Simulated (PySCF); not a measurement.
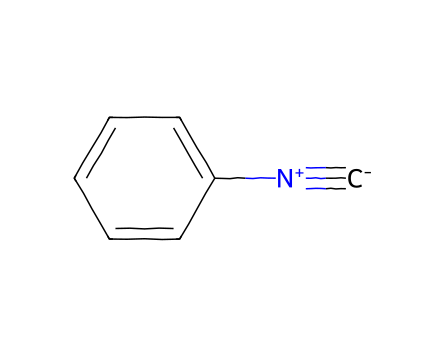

Computed geometry: PBE0-D3(BJ)/def2-SVP optimisation. No frequency run is at hand to confirm it as a minimum. Properties computed with WP04/pcSseg-1 in chloroform (IEF-PCM) (PySCF 2.14.0).

> What is the dipole moment?

4.72 D.

> Estimate the HOMO energy (Kohn–Sham orbital).

−8.62 eV.

> Give the HOMO–LUMO gap at this level.

5.21 eV.

Run time: the WP04/pcSseg-1 NMR shielding run behind this (13 atoms in its input) needed 39 s (wall time) on one thread (processor not recorded).
